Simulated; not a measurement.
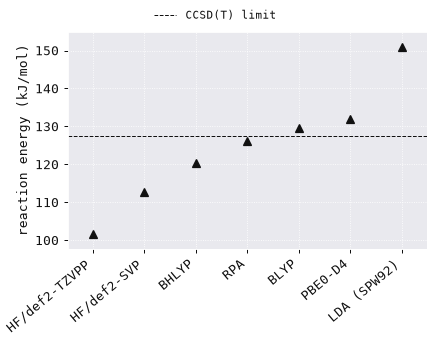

Electronic reaction energy of BSiNH₆O (NB[SiH2]O) + H₂ ([H][H]) → BSiH₅O (B[SiH2]O) + NH₃ (N) (SMILES in brackets) at several levels (functionals in def2-TZVPP unless a basis is named), isolated molecules at PBE0-D4 triple-zeta geometries, minima by their frequencies, no zero-point or thermal terms. The line is frozen-core CCSD(T) at the basis limit (MP2 extrapolated from triple and quadruple zeta, plus CCSD(T) less MP2 in a smaller set). RPA holds a correlation term that converges slowly with the basis, so part of the distance to the limit is basis error. No dispersion term is added to BHLYP and BLYP. The distance of HF/def2-SVP to the limit includes basis error.

Q: Which level comes closest to the line (CCSD(T) limit), and which misses most?

A: Closest RPA (126.1 kJ/mol), against 127.4 kJ/mol; farthest HF/def2-TZVPP (101.7 kJ/mol).

Q: What range do the values span, the line included?

A: From 101.7 kJ/mol (HF/def2-TZVPP) to 151.1 kJ/mol (LDA (SPW92)).

Caveats: one conformer of each flexible molecule.
